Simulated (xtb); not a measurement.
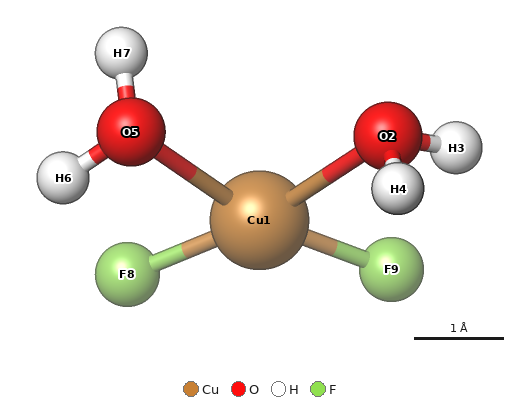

*The structure as given in the input (ball-and-stick view, seen at a tilt; atoms are numbered from 1 in the order of the input). Sticks mark near contacts.*

Bond lengths as drawn: Cu–F 1.78 Å, Cu–O 2.17 Å and H–O 0.96 to 0.97 Å.

**Run report: CuH$_{4}$O$_{2}$F$_{2}$, frequency calculation (part 1 of 2)**

The run: frequency calculation of CuH$_{4}$O$_{2}$F$_{2}$ (cis-Cu(H2O)2F2), multiplicity 2, SMILES [OH2]->[Cu](<-[OH2])([F])[F]. Method and program: GFN2-xTB (xtb 6.7.1).

The geometry was optimised with GFN2-xTB.

The input (mol.xyz):
```
9

Cu    -0.57061    -0.55511    -0.03365
O      1.59396    -0.45491    -0.14832
H      1.72426    -1.33813    -0.52495
H      1.91450    -0.48601     0.75944
O     -0.42187     1.59542     0.21768
H     -1.32293     1.72928     0.54793
H     -0.38852     1.96993    -0.66914
F     -2.29608    -0.18508     0.17927
F     -0.23269    -2.27537    -0.32827
```

File xcontrol:
```
$symmetry
   desy=0.05
$end
```

Run on 1 thread of Intel Xeon @ 2.50GHz (Skylake/Cascade Lake), 189 GiB of memory available, shared host.

Launch command:
```bash
xtb mol.xyz --hess --gfn 2 --uhf 1 -I xcontrol > run.log 2> xtb.err
```

Output:
```
* xtb version 6.7.1
   ID    Z sym.   atoms
    1   29 Cu     1
    2    8 O      2, 5
    3    1 H      3, 4, 6, 7
    4    9 F      8, 9

           -------------------------------------------------
          |                Calculation Setup                |
           -------------------------------------------------

          program call               : xtb mol.xyz --hess --gfn 2 --uhf 1 -I xcontrol
          coordinate file            : mol.xyz
          omp threads                :                     1

molecular fragmentation (1/2 indicates fragments):
111111112
# atoms in fragment 1/2:     8     1
 fragment masses (1/2) :      118.58       19.00
CMA distance (Bohr)    :   4.088
constraining FC (au)   :  0.0500

           -------------------------------------------------
          |                 G F N 2 - x T B                 |
           -------------------------------------------------

      * Hamiltonian:
        H0-scaling (s, p, d)           1.850000    2.230000    2.230000
        zeta-weighting                 0.500000
      * Dispersion:
        s8                             2.700000
        a1                             0.520000
        a2                             5.000000
        s9                             5.000000
      * Repulsion:
        kExp                           1.500000    1.000000
        rExp                           1.000000
      * Coulomb:
        alpha                          2.000000
        third order                    shell-resolved
        anisotropic                    true
        a3                             3.000000
        a5                             4.000000
        cn-shift                       1.200000
        cn-exp                         4.000000
        max-rad                        5.000000

          ...................................................
          :                      SETUP                      :
          :.................................................:
          :  # basis functions                  30          :
          :  # atomic orbitals                  29          :
          :  # shells                           15          :
          :  # electrons                        41          :
          :  max. iterations                   250          :
          :  Hamiltonian                  GFN2-xTB          :
          :  restarted?                      false          :
          :  GBSA solvation                  false          :
          :  PC potential                    false          :
          :  electronic temp.          300.0000000     K    :
          :  accuracy                    1.0000000          :
          :  -> integral cutoff          0.2500000E+02      :
          :  -> integral neglect         0.1000000E-07      :
          :  -> SCF convergence          0.1000000E-05 Eh   :
          :  -> wf. convergence          0.1000000E-03 e    :
          :  Broyden damping             0.4000000          :
          :  net charge                          0          :
          :  unpaired electrons                  1          :
          ...................................................

 iter      E             dE          RMSdq      gap      omega  full diag
   1    -23.6176790 -0.236177E+02  0.509E+00    9.23       0.0  T
   2    -23.6423884 -0.247094E-01  0.302E+00    9.48       1.0  T
   3    -23.6442832 -0.189477E-02  0.139E+00    9.27       1.0  T
   4    -23.6444843 -0.201160E-03  0.393E-01    9.06       1.0  T
   5    -23.6449705 -0.486181E-03  0.256E-01    9.12       1.0  T
   6    -23.6449622  0.836976E-05  0.850E-02    9.17       1.0  T
   7    -23.6449673 -0.513595E-05  0.746E-02    9.16       1.0  T
   8    -23.6449923 -0.249851E-04  0.214E-02    9.17       1.6  T
   9    -23.6449938 -0.148750E-05  0.879E-03    9.17       3.8  T
  10    -23.6449942 -0.465897E-06  0.155E-03    9.17      21.4  T
  11    -23.6449942 -0.144378E-07  0.400E-04    9.17      83.3  T
  12    -23.6449942 -0.147217E-09  0.774E-05    9.17     430.9  T

   *** convergence criteria satisfied after 12 iterations ***

         #    Occupation            Energy/Eh            Energy/eV
      -------------------------------------------------------------
         1        2.0000           -0.7607424             -20.7009
       ...           ...                  ...                  ...
        15        2.0000           -0.4416777             -12.0187
        16        2.0000           -0.4334386             -11.7945
        17        2.0000           -0.4204230             -11.4403
        18        2.0000           -0.4188562             -11.3977
        19        2.0000           -0.4115883             -11.1999
        20        2.0000           -0.4059426             -11.0463
        21        1.0000           -0.3784881             -10.2992 (HOMO)
        22                         -0.0416203              -1.1325 (LUMO)
        23                         -0.0304876              -0.8296
        24                          0.0436888               1.1888
        25                          0.1918074               5.2193
        26                          0.2004466               5.4544
       ...                                ...                  ...
        29                          0.4410428              12.0014
      -------------------------------------------------------------
                  HL-Gap            0.3368677 Eh            9.1666 eV
             Fermi-level           -0.3011342 Eh           -8.1943 eV

 SCC (total)                   0 d,  0 h,  0 min,  0.014 sec
 SCC setup                      ...        0 min,  0.000 sec (  1.093%)
 Dispersion                     ...        0 min,  0.000 sec (  0.456%)
 classical contributions        ...        0 min,  0.000 sec (  0.203%)
 integral evaluation            ...        0 min,  0.003 sec ( 20.027%)
 iterations                     ...        0 min,  0.007 sec ( 48.152%)
 molecular gradient             ...        0 min,  0.004 sec ( 27.835%)
 printout                       ...        0 min,  0.000 sec (  2.002%)

         :::::::::::::::::::::::::::::::::::::::::::::::::::::
         ::                     SUMMARY                     ::
         :::::::::::::::::::::::::::::::::::::::::::::::::::::
         :: total energy             -23.577491306034 Eh    ::
         :: gradient norm              0.000596031961 Eh/a0 ::
         :: HOMO-LUMO gap              9.166638023165 eV    ::
         ::.................................................::
         :: SCC energy               -23.644990297317 Eh    ::
         :: -> isotropic ES            0.146283072560 Eh    ::
         :: -> anisotropic ES          0.000052198759 Eh    ::
         :: -> anisotropic XC         -0.005919061435 Eh    ::
         :: -> dispersion             -0.003500123553 Eh    ::
         :: repulsion energy           0.067498991283 Eh    ::
         :: add. restraining           0.000000000000 Eh    ::
         :: total charge               0.000000000000 e     ::
         :::::::::::::::::::::::::::::::::::::::::::::::::::::

           -------------------------------------------------
          |                Numerical Hessian                |
           -------------------------------------------------
step length          :   0.00500
SCC accuracy         :   0.30000
Hessian scale factor :   1.00000
frozen atoms in %    :   0.00000    0
RMS gradient         :   0.00060
estimated CPU  time      0.01 min

writing file <hessian>.

 projected vibrational frequencies (cm⁻¹)
eigval :       -0.00    -0.00    -0.00    -0.00     0.00     0.00
eigval :      -22.09   116.18   116.79   154.30   180.73   190.04
eigval :      203.78   204.34   301.56   451.49   466.51   503.45
eigval :      518.23   614.31   645.45  1476.49  1480.31  3479.12
eigval :     3480.04  3575.32  3576.73
           -------------------------------------------------
          |                Property Printout                |
           -------------------------------------------------

    * Orbital Energies and Occupations

         #    Occupation            Energy/Eh            Energy/eV
      -------------------------------------------------------------
         1        2.0000           -0.7607423             -20.7009
       ...           ...                  ...                  ...
         9        2.0000           -0.5316237             -14.4662
        10        2.0000           -0.5168436             -14.0640
        11        2.0000           -0.4575145             -12.4496
        12        2.0000           -0.4575097             -12.4495
        13        2.0000           -0.4474172             -12.1748
        14        2.0000           -0.4455423             -12.1238
        15        2.0000           -0.4416775             -12.0187
        16        2.0000           -0.4334381             -11.7944
        17        2.0000           -0.4204236             -11.4403
        18        2.0000           -0.4188566             -11.3977
        19        2.0000           -0.4115884             -11.1999
        20        2.0000           -0.4059429             -11.0463
        21        1.0000           -0.3784886             -10.2992 (HOMO)
        22                         -0.0416208              -1.1326 (LUMO)
        23                         -0.0304879              -0.8296
        24                          0.0436883               1.1888
        25                          0.1918068               5.2193
        26                          0.2004461               5.4544
        27                          0.2029828               5.5234
        28                          0.4037067              10.9854
        29                          0.4410423              12.0014
      -------------------------------------------------------------
                  HL-Gap            0.3368678 Eh            9.1666 eV
             Fermi-level           -0.3011346 Eh           -8.1943 eV

     #   Z          covCN         q      C6AA      α(0)
     1  29 Cu       2.203     0.599   139.907    26.933
     2   8 O        2.020    -0.494    22.707     6.436
     3   1 H        0.804     0.348     0.593     1.210
     4   1 H        0.805     0.324     0.652     1.269
     5   8 O        2.020    -0.494    22.707     6.436
     6   1 H        0.804     0.348     0.593     1.210
     7   1 H        0.805     0.324     0.652     1.269
     8   9 F        0.691    -0.478    14.560     4.505
     9   9 F        0.691    -0.478    14.560     4.505

 Mol. C6AA /au·bohr⁶  :        981.282400
 Mol. C8AA /au·bohr⁸  :      35118.771563
 Mol. α(0) /au        :         53.771365

Wiberg/Mayer (AO) data.
largest (>0.10) Wiberg bond orders for each atom
```
